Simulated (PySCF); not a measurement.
C₄H₅BF₃ (charge −1)

Input

```
{"job": {"kind": "sp", "xc": "wB97X", "basis": "ma-def2-SVP", "d3": "d3bj", "grid": 2}, "charge": -1, "multiplicity": 1}
F      2.570043     0.334151     1.456310
C      2.080885     0.000002     0.227441
C      0.800750    -0.213278    -0.000559
C     -0.160780    -0.643733    -1.025298
C     -0.591144    -0.314969     0.403285
B     -1.540004     1.002949     0.669892
F     -1.311025     1.967581    -0.362982
F     -2.907701     0.574586     0.591343
H      2.880891    -0.062822    -0.515515
H     -0.461256     0.083609    -1.788658
H     -0.110864    -1.686320    -1.366405
H     -0.825755    -1.173857     1.049419
H     -1.318146     1.506702     1.788727
```

Run with:

```sh
OMP_NUM_THREADS=1 python redox_run.py task.json out
```

Geometry: PBE0-D3(BJ)/ma-def2-SVP.

These are results of DFT single point, gas phase, functional wB97X in PySCF, not measurements.

Predict the electron density and electron localisation function between the atoms.

C–C (1.32 Å): ρ at the midpoint is about 2.3 e/Å³; the ELF peaks at about 0.90 between the atoms (a short, multiple covalent bond).
C–F (1.36 Å): ρ at the midpoint is about 2.1 e/Å³, with its minimum of 1.6 e/Å³ about 0.5 Å from C; the ELF peaks at about 0.85 between the atoms: a polar covalent bond.
C–H (1.09 Å): the density is about 2 e/Å³ at the midpoint; the ELF climbs to about 1 towards the hydrogen, as it does in any bond to H; an ordinary covalent bond to hydrogen.
C–C (1.45 Å): ρ is about 1.7 e/Å³ halfway; the ELF peaks at about 0.90 between the atoms (localised, covalent bonding).

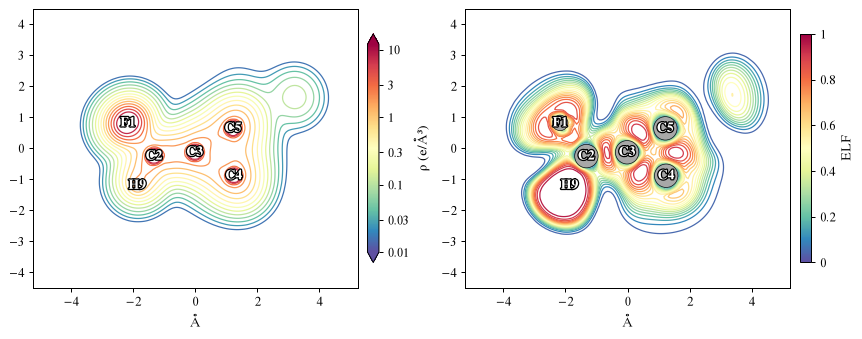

Computed electron density and electron localisation function on the plane of atoms F1, C2 and H9, in this order. Grey discs cover the atomic cores in the ELF map. 

Timing: the PySCF run behind this (13 atoms in its input) took 15 s (wall time) on one thread of Arm Neoverse V1, with a peak memory of 0.89 GiB. The host was shared with other jobs.
